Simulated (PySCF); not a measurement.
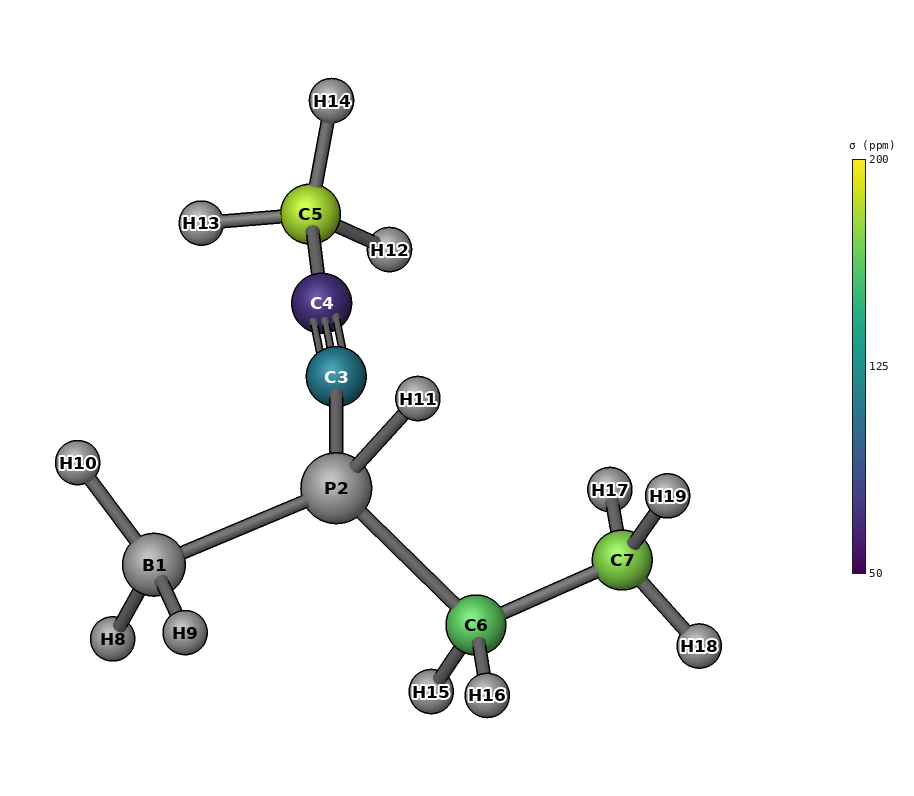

Atoms are coloured by their isotropic NMR shieldings (C only, the others grey). Computed geometry: GFN2-xTB optimisation. No frequency run is at hand to confirm it as a minimum. Properties computed with GIAO PBE0/pcSseg-1 NMR shielding, non-relativistic, gas phase (PySCF 2.14.0).

### Which C atom is the most shielded (lowest chemical shift)?

C5 (180.9 ppm).

### Which C atom is the least shielded (highest chemical shift)?

C4 (71.8 ppm).

### How wide is the range of C shifts?

109.1 ppm.

Give the isotropic NMR shieldings of the C atoms atom by atom.

| atom | σ (ppm) |
| --- | --- |
| C3 | 111.8 |
| C4 | 71.8 |
| C5 | 180.9 |
| C6 | 162.7 |
| C7 | 172.2 |

The geometry is semi-empirical. Around B, P such bond lengths and angles can be off by a tenth of an ångström or more and by several degrees, and values that hang on the shape move with them.

Time and hardware: the PBE0/pcSseg-1 NMR shielding run behind this (19 atoms in its input) took 82 s (wall time) on one thread (processor not recorded).
